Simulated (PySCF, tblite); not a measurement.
# C₈H₁₀BN: geometry, infrared bands and NMR shifts

Wanted: the infrared bands and NMR shifts of C₈H₁₀BN (`C#C/C=C\B(C#N)C(C)C`), by calculation.

Programs: tblite 0.8.0 and PySCF 2.14.0, with density-fitted response routines of our own. Each step states its level of theory. These are calculated values for one molecule in the gas phase, unless marked as measured. Atoms count from 0, in the outputs and in this text.

## (1) Starting geometry

20 atoms, charge 0, multiplicity 1; geometry from: force field or distance geometry start.

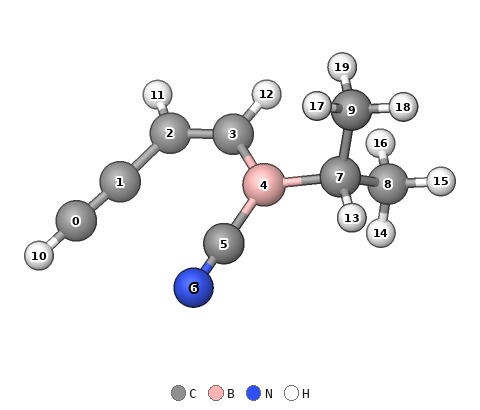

The starting geometry (carbon grey, boron pink, nitrogen blue, hydrogen white), atoms numbered.

## (2) Optimising the geometry with GFN2-xTB

What the job is given:

```
{"job": {"kind": "relax", "xc": "GFN2-xTB", "basis": "xTB"}, "charge": 0, "multiplicity": 1}
C      3.740900    -1.020900    -1.396700
C      2.870800    -1.293900    -0.604400
C      1.873900    -1.653400     0.373300
C      0.693200    -1.005800     0.501600
B      0.168800     0.229000    -0.317700
C      0.990000     0.879200    -1.454300
N      1.609300     1.376500    -2.303300
C     -1.271600     0.860700     0.003900
C     -2.383000    -0.175200    -0.241800
C     -1.338800     1.395500     1.436800
H      4.480300    -0.772700    -2.101000
H      2.071700    -2.490900     1.023800
H      0.019900    -1.381200     1.286600
H     -1.445500     1.709300    -0.694500
H     -2.350900    -0.535400    -1.287500
H     -3.384200     0.300600    -0.073000
H     -2.293000    -1.031700     0.453900
H     -0.537500     2.147900     1.591500
H     -2.314500     1.892300     1.618600
H     -1.204900     0.580900     2.180900
```

Started as:

```
$ OMP_NUM_THREADS=1 python probes_run.py task.json out
```

This one command runs all jobs of the session in turn.

What it wrote:

```text
step      E/eV     max force
  0    -713.42899    1.626
  1    -713.47500    3.817
  2    -713.52492    1.267
  3    -713.55992    0.578
  4    -713.57179    0.666
  5    -713.57248    1.143
  6    -713.57994    0.152
  7    -713.58120    0.101
  8    -713.58291    0.119
  9    -713.58429    0.081
 10    -713.58508    0.072
 11    -713.58617    0.066
 12    -713.58704    0.080
 13    -713.58758    0.051
 14    -713.58781    0.043
 15    -713.58796    0.043
 16    -713.58811    0.040
 17    -713.58825    0.034
 18    -713.58834    0.020
 19    -713.58838    0.011
 20    -713.58840    0.012
 21    -713.58841    0.009
```

Relaxation path:

| step | energy from step 0 (eV) | largest force (eV/Å) |
| --- | --- | --- |
| 0 | 0.0000 | 1.6258 |
| 1 | -0.0460 | 3.8168 |
| 2 | -0.0959 | 1.2669 |
| 3 | -0.1309 | 0.5784 |
| 4 | -0.1428 | 0.6655 |
| 5 | -0.1435 | 1.1432 |
| 6 | -0.1509 | 0.1522 |
| 7 | -0.1522 | 0.1012 |
| 8 | -0.1539 | 0.1187 |
| 9 | -0.1553 | 0.0806 |
| 10 | -0.1561 | 0.0720 |
| 11 | -0.1572 | 0.0662 |
| 12 | -0.1581 | 0.0795 |
| 13 | -0.1586 | 0.0510 |
| 14 | -0.1588 | 0.0435 |
| 15 | -0.1590 | 0.0430 |
| 16 | -0.1591 | 0.0397 |
| 17 | -0.1593 | 0.0342 |
| 18 | -0.1594 | 0.0203 |
| 19 | -0.1594 | 0.0112 |
| 20 | -0.1594 | 0.0119 |
| 21 | -0.1594 | 0.0090 |

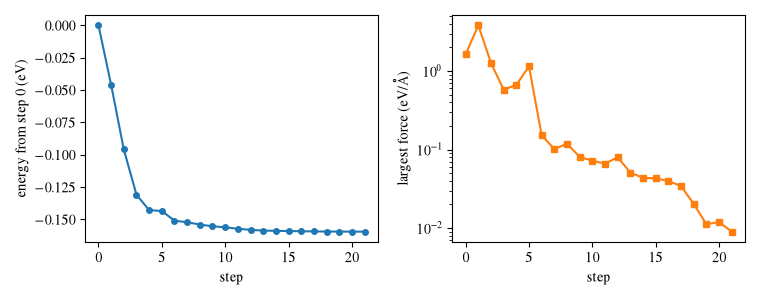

Energy and largest force along the relaxation.

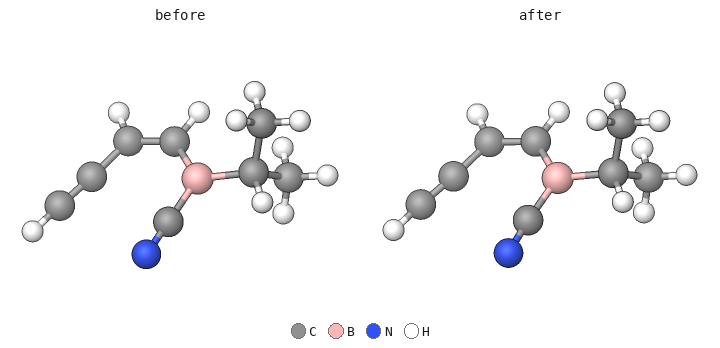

Before and after, at one scale.

Distances of close pairs at the start and the end, largest changes first:

| bond | before (Å) | after (Å) | change (Å) |
| --- | --- | --- | --- |
| C1–C2 | 1.442 | 1.403 | -0.039 |
| C3–B4 | 1.572 | 1.538 | -0.034 |
| C8–H15 | 1.121 | 1.089 | -0.033 |
| B4–C5 | 1.546 | 1.521 | -0.025 |
| C9–H19 | 1.111 | 1.088 | -0.023 |
| C9–H17 | 1.110 | 1.088 | -0.022 |
| C9–H18 | 1.110 | 1.089 | -0.021 |
| C8–H16 | 1.107 | 1.088 | -0.019 |

The next job starts from the end point, and lists it.

## (3) Harmonic vibrations with GFN2-xTB

What the job is given:

```
{"job": {"kind": "ir", "xc": "GFN2-xTB", "basis": "xTB"}, "charge": 0, "multiplicity": 1}
C      3.719971    -1.037479    -1.373212
C      2.835559    -1.275768    -0.593128
C      1.855272    -1.621289     0.348999
C      0.672932    -0.989385     0.503943
B      0.173153     0.215661    -0.310238
C      1.004947     0.838888    -1.420160
N      1.561410     1.373176    -2.273184
C     -1.256487     0.864099    -0.016624
C     -2.377792    -0.161609    -0.241589
C     -1.329653     1.396156     1.422766
H      4.461952    -0.789769    -2.072358
H      2.119627    -2.468677     0.975596
H      0.032094    -1.388794     1.282873
H     -1.449064     1.709538    -0.686694
H     -2.355760    -0.536773    -1.262719
H     -3.348928     0.297849    -0.066083
H     -2.273216    -1.006124     0.436061
H     -0.552551     2.137432     1.598164
H     -2.296201     1.863678     1.602586
H     -1.202414     0.589870     2.141964
```

What it wrote:

```text
mode    cm-1     km/mol
  1     -18.6      0.75
  2      18.8      0.14
  3     105.2      0.46
  4     112.3      1.10
  5     124.4      4.25
  6     148.9      0.82
  7     198.1      1.07
  8     228.8      0.32
  9     230.9      0.41
 10     250.7     12.11
 11     259.1      0.25
 12     342.1      0.79
 13     366.1      4.02
 14     436.9      3.02
 15     475.6      3.84
 16     576.2     13.28
 17     582.5      6.59
 18     644.3     44.94
 19     644.4     26.58
 20     707.0      4.83
 21     790.6     15.54
 22     920.6      2.13
 23     944.3      4.24
 24     947.5      1.10
 25     977.5     30.61
 26     988.4      0.85
 27    1011.1    112.53
 28    1072.1      9.69
 29    1098.6      1.42
 30    1168.7      3.73
 31    1183.2     41.13
 32    1231.9     26.15
 33    1311.1      0.10
 34    1314.8      8.92
 35    1362.0     23.94
 36    1403.0      0.54
 37    1418.2      0.65
 38    1497.9      0.65
 39    1501.8      1.82
 40    1507.3      3.09
 41    1510.6      4.24
 42    1582.5    167.76
 43    2230.9     34.14
 44    2329.0     27.83
 45    2931.8     45.14
 46    3000.8     28.97
 47    3014.2      1.20
 48    3017.9    108.31
 49    3024.1     16.19
 50    3029.0     27.54
 51    3031.8      4.93
 52    3033.4     42.82
 53    3036.6    103.04
 54    3395.4     10.07
```

Which atoms move in the most intense modes:

| cm⁻¹ | km/mol | atoms |
| --- | --- | --- |
| 644 | 44.9 | H10 54 % |
| 1011 | 112.5 | B4 35 % |
| 1183 | 41.1 | B4 27 %, H11 25 %, C7 14 % |
| 1582 | 167.8 | C2 51 %, C3 45 % |
| 2932 | 45.1 | H13 92 % |
| 3018 | 108.3 | H15 48 %, H18 35 % |
| 3033 | 42.8 | H14 34 %, H16 20 %, H17 16 %, H19 15 % |
| 3037 | 103.0 | H12 45 %, H16 24 %, H19 17 % |

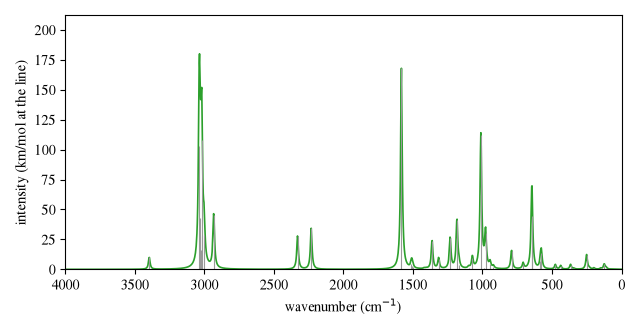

The infrared spectrum from these modes, unscaled. Lines are broadened to a width of 14 cm⁻¹ (Lorentzian).

## (4) Nuclear shieldings: PBE0/pcSseg-1

The job, as its differences from that of step 3:

```diff
@@ -1,2 +1,2 @@
-{"job": {"kind": "ir", "xc": "GFN2-xTB", "basis": "xTB"}, "charge": 0, "multiplicity": 1}
+{"job": {"kind": "nmr", "xc": "PBE0", "basis": "pcSseg-1"}, "charge": 0, "multiplicity": 1}
 C      3.719971    -1.037479    -1.373212
```

Level: GIAO PBE0/pcSseg-1 NMR shielding, non-relativistic, gas phase.

What it wrote:

```text
coarse grid: 17040 points
cycle   1  E = -389.7209202493  dE =  1.197e+00  |g| = 5.151e-01  |ddm| = 4.177e+00
cycle   2  E = -389.6689719224  dE =  5.195e-02  |g| = 7.232e-01  |ddm| = 1.112e+00
cycle   3  E = -389.7798560022  dE = -1.109e-01  |g| = 2.353e-01  |ddm| = 5.797e-01
cycle   4  E = -389.7913912129  dE = -1.154e-02  |g| = 6.672e-02  |ddm| = 1.835e-01
cycle   5  E = -389.7922923025  dE = -9.011e-04  |g| = 2.494e-02  |ddm| = 6.158e-02
cycle   6  E = -389.7924510444  dE = -1.587e-04  |g| = 7.495e-03  |ddm| = 2.880e-02
cycle   7  E = -389.7924659775  dE = -1.493e-05  |g| = 2.219e-03  |ddm| = 7.413e-03
cycle   8  E = -389.7924669688  dE = -9.913e-07  |g| = 1.059e-03  |ddm| = 2.338e-03
final grid: 165584 points
cycle   9  E = -389.8513023115  dE = -5.712e-05  |g| = 9.220e-03  |ddm| = 5.475e-02
cycle  10  E = -389.8512919269  dE =  1.038e-05  |g| = 1.131e-02  |ddm| = 1.670e-02
cycle  11  E = -389.8513224368  dE = -3.051e-05  |g| = 2.978e-03  |ddm| = 9.163e-03
cycle  12  E = -389.8513245848  dE = -2.148e-06  |g| = 4.899e-04  |ddm| = 2.235e-03
cycle  13  E = -389.8513246416  dE = -5.677e-08  |g| = 1.193e-04  |ddm| = 5.173e-04
cycle  14  E = -389.8513246451  dE = -3.482e-09  |g| = 3.097e-05  |ddm| = 1.425e-04
cycle  15  E = -389.8513246453  dE = -1.639e-10  |g| = 1.668e-05  |ddm| = 3.640e-05
converged SCF energy = -389.8513246453

GIAO shielding tensors (ppm)
atom      isotropic    diamagn.    paramagn.     s11        s22        s33       span
  0 C       72.720     260.211    -187.491     26.041     33.571    158.549    132.508
  1 C      100.564     256.377    -155.813      0.950      8.827    291.914    290.964
  2 C       36.585     251.401    -214.816    -75.953     31.580    154.128    230.081
  3 C       38.919     259.210    -220.291   -100.874     29.695    187.936    288.810
  4 B       43.067     189.719    -146.652    -39.352     48.320    120.232    159.584
  5 C       51.246     263.304    -212.058    -78.511    -57.333    289.581    368.091
  6 N     -128.028     340.468    -468.496   -307.911   -237.246    161.074    468.985
  7 C      156.223     249.873     -93.650    137.423    163.024    168.222     30.798
  8 C      166.823     247.702     -80.879    154.136    159.909    186.425     32.289
  9 C      166.824     247.703     -80.879    154.125    159.929    186.417     32.292
 10 H       27.697      34.682      -6.984     24.571     25.525     32.996      8.425
 11 H       24.579      26.513      -1.934     21.325     24.698     27.714      6.388
 12 H       24.503      33.086      -8.583     18.765     24.042     30.702     11.937
 13 H       29.649      32.689      -3.040     27.141     27.438     34.367      7.226
 14 H       30.667      30.097       0.569     25.993     28.555     37.453     11.460
 15 H       30.516      29.372       1.144     26.593     27.892     37.063     10.470
 16 H       30.824      31.114      -0.290     26.861     29.772     35.840      8.980
 17 H       30.666      30.096       0.570     25.994     28.555     37.449     11.455
 18 H       30.514      29.371       1.143     26.586     27.889     37.066     10.479
 19 H       30.821      31.111      -0.290     26.863     29.762     35.838      8.975
```

It took 2.1 min on 1 thread of Intel Xeon at 2.50GHz, shared host; peak memory 0.97 GiB.

The references, computed at this level on geometries of the same kind, shield at (ppm): 1H TMS 31.72, 13C TMS 186.9, 15N NH3 267.7, 11B BF3·OEt2 100.1. Their shielding less the atom's gives the shift. The references are single molecules in the gas phase, so shifts against H2O, NH3, PH3, H3PO4 or CFCl3 are not on the usual liquid scales and can be off by tens of ppm. Atoms listed in one row are averaged.

| atoms | environment | σ (ppm) | δ (ppm) | δ scaled to CDCl3 |
| --- | --- | --- | --- | --- |
| C2 | alkene CH | 36.6 | 150.3 | 144.8 |
| C3 | alkene CH | 38.9 | 148.0 | 142.5 |
| C5 | nitrile carbon | 51.2 | 135.7 | 130.5 |
| C0 | terminal alkyne carbon | 72.7 | 114.2 | 109.5 |
| C1 | alkyne carbon | 100.6 | 86.4 | 82.4 |
| C7 | sp3 CH bonded to B | 156.2 | 30.7 | 28.1 |
| C8, C9 | methyl carbon | 166.8 | 20.1 | 17.7 |
| H12 | hydrogen on an alkene CH | 24.50 | 7.21 | 6.91 |
| H11 | hydrogen on an alkene CH | 24.58 | 7.14 | 6.83 |
| H10 | hydrogen on a terminal alkyne carbon | 27.70 | 4.02 | 3.89 |
| H13 | hydrogen on an sp3 CH bonded to B | 29.65 | 2.07 | 2.06 |
| H14, H15, H16, H17, H18, H19 | hydrogen on a methyl carbon | 30.67 | 1.05 | 1.09 |
| B4 | boron bonded to 3 C | 43.1 | 57.0 | – |
| N6 | nitrile nitrogen | -128.0 | 395.8 | – |

The scaled column applies a straight-line fit of computed shieldings to shifts measured in CDCl3 (root-mean-square error 0.16 ppm for H, 1.9 ppm for C).

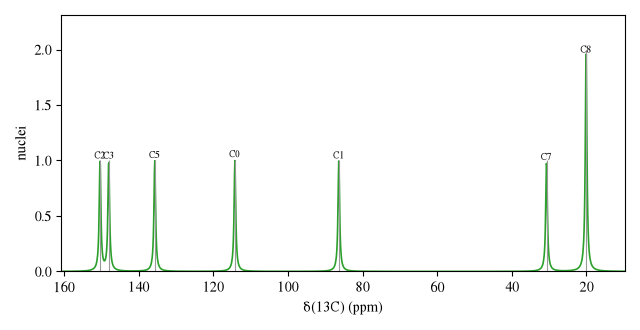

13C lines at the computed shifts, without couplings. Lines are broadened to a width of 0.52 ppm (Lorentzian).

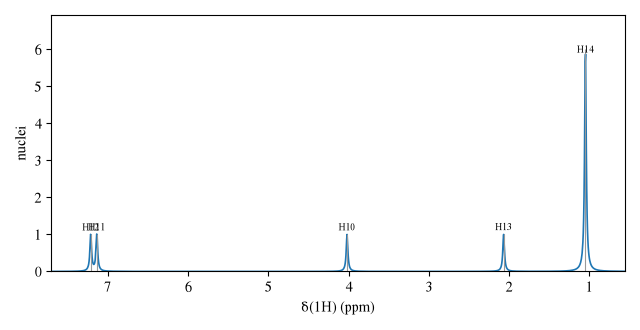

1H lines at the computed shifts, without couplings. Lines are broadened to a width of 0.02 ppm (Lorentzian).

Charges from the same density, by scheme (e):

| atoms | Mulliken | IAO | Hirshfeld | ESP fit |
| --- | --- | --- | --- | --- |
| C0 | -0.28 | -0.17 | -0.06 | -0.41 |
| C1 | 0.21 | -0.03 | -0.04 | 0.12 |
| C2 | -0.06 | -0.08 | 0.01 | -0.16 |
| C3 | -0.36 | -0.26 | -0.10 | -0.20 |
| B4 | 0.67 | 0.22 | 0.19 | 0.16 |
| C5 | -0.09 | 0.04 | 0.01 | 0.28 |
| N6 | -0.23 | -0.20 | -0.20 | -0.43 |
| C7 | -0.53 | -0.22 | -0.08 | 0.30 |
| C8, C9 | -0.24 | -0.40 | -0.11 | -0.50 |

Mulliken charges:

C0 -0.28; C1 0.21; C2 -0.06; C3 -0.36; B4 0.67; C5 -0.09; N6 -0.23; C7 -0.53; C8 -0.24; C9 -0.24; H10 0.06; H11 0.14; H12 0.12; H13 0.13; H14 0.12; H15 0.12; H16 0.11; H17 0.12; H18 0.12; H19 0.11

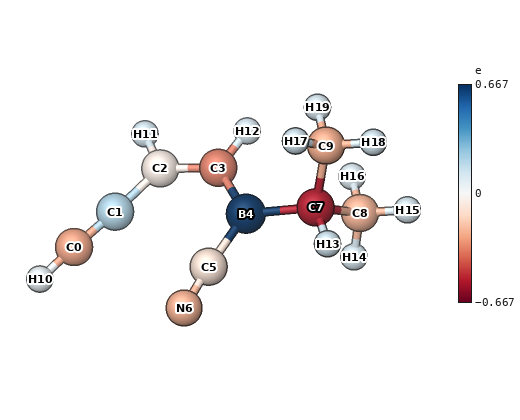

Mulliken charges, as colours on the atoms.

Mayer bond orders: C0–C1 2.39, C1–C2 1.13, C2–C3 1.79, C3–B4 1.02, B4–C5 0.92, C5–N6 2.86, B4–C7 0.93, C7–C8 1.03, C7–C9 1.03.

## (5) What came out

```
                                                               quantity                                             value
                              strongest single infrared mode (GFN2-xTB)                             1582 cm⁻¹, 168 km/mol
                                           zero-point energy (GFN2-xTB)                                     97.6 kcal/mol
13C shifts against TMS (PBE0/pcSseg-1, means over atoms taken as alike)  150.3, 148.0, 135.7, 114.2, 86.4, 30.7, 20.1 ppm
 1H shifts against TMS (PBE0/pcSseg-1, means over atoms taken as alike)                  7.21, 7.14, 4.02, 2.07, 1.05 ppm
                            11B shifts against BF3·OEt2 (PBE0/pcSseg-1)                                          57.0 ppm
                                 15N shifts against NH3 (PBE0/pcSseg-1)                                         395.8 ppm
```

What this shows: The optimisation took 21 steps and gained 0.159 eV; among the close pairs (by a distance rule), C1–C2 changed most, from 1.442 to 1.403 Å. The lowest mode is slightly imaginary (19i cm⁻¹), a soft motion within the noise of the Hessian, so the minimum is not strictly shown. The strongest single mode, at 1582 cm⁻¹, moves mainly C2 and C3. GFN2-xTB is a fitted tight-binding method: band positions and strengths are rough. Its intensities can rank the bands wrongly. At PBE0/pcSseg-1: Shielding is most anisotropic at N6 (span 469 ppm, paramagnetic term -468 ppm).
